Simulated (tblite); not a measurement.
```xyz
8
charge 1, multiplicity 1
C     2.6472   -1.5660   -0.6000
C     1.6227   -0.9593   -0.3620
C     0.4970   -0.2929   -0.1001
C    -0.5413    0.3215    0.1420
C    -1.6531    0.9805    0.4015
N    -2.6304    1.5594    0.6300
H     3.5381   -2.0936   -0.8066
H    -3.4712    2.0598    0.8261
```

What structure does this define?

Formula C5H2N(+). SMILES: `C#CC#CC#[NH+]`. It has no ring. Among its groups: alkyne. This geometry has C∞v symmetry. All atoms lie on one line. Coordination: 5 C linear; 1 N linear.

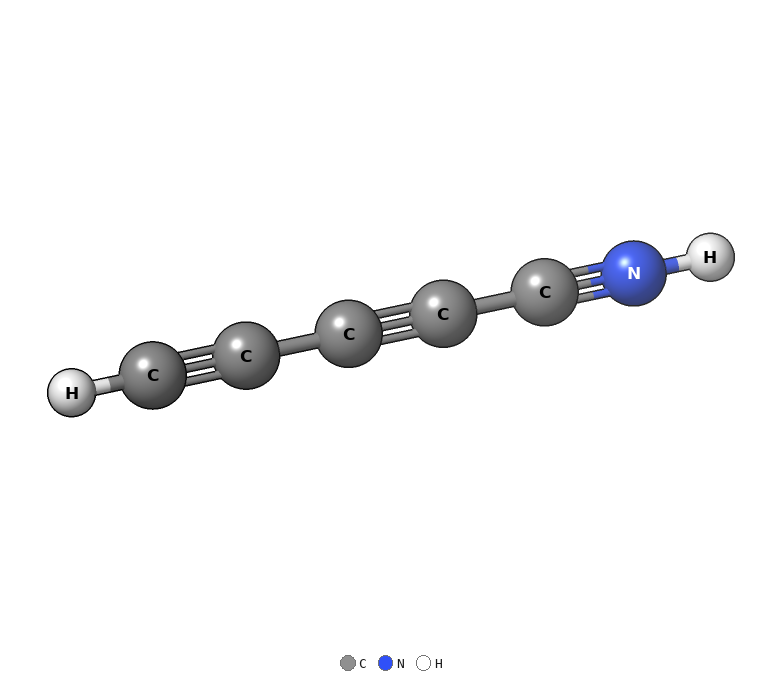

Source: calculation with tblite.

The GFN2-xTB harmonic vibrations run behind this (8 atoms in its input) took 0.09 s of wall time on one thread of Arm Neoverse V2, with a peak memory of 0.18 GiB. The host was shared with other jobs.
